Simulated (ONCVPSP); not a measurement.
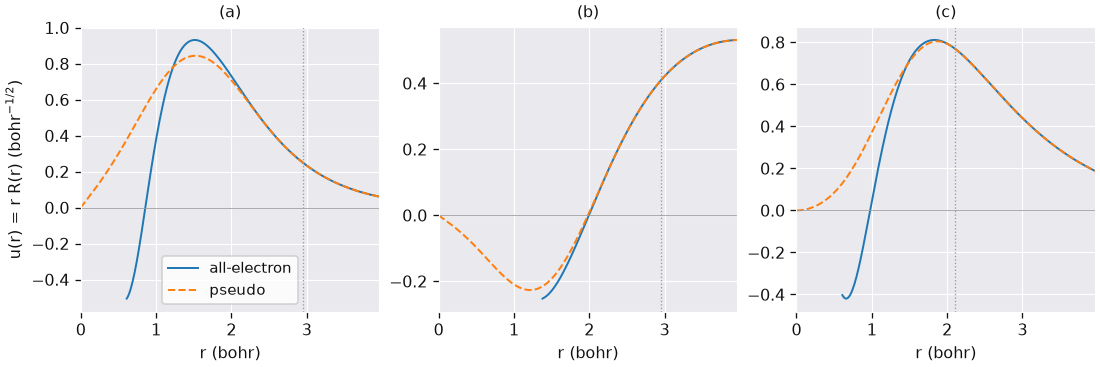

All-electron valence functions (solid) with their pseudo partners (dashed). Dotted lines mark the matching radii. The all-electron curves start outside the innermost oscillations, which aren't drawn.

ONCVPSP 4.0.1, LDA (Perdew-Zunger), scalar-relativistic. The levels are (a) -35.18 eV, (b) -3.42 eV, (c) -16.70 eV.

**Identify the atom and the shell in each panel.**

Radium (Ra), core [Xe] 4f14 5d10, valence 6s2 6p6 7s2 (neutral): (a) 6s, (b) 7s, (c) 6p.

**Are the pseudo-waves norm-conserving?**

Yes. The ONCV scheme keeps the all-electron norm inside the radius.

The potential isn't sound: its ghost test gives GHOST(-) flagged for s at -12.2 eV; GHOST(+) flagged for p at 109.8 eV.

Timing: the ONCVPSP run behind this took 4.4 s of wall time on one thread (processor not recorded).
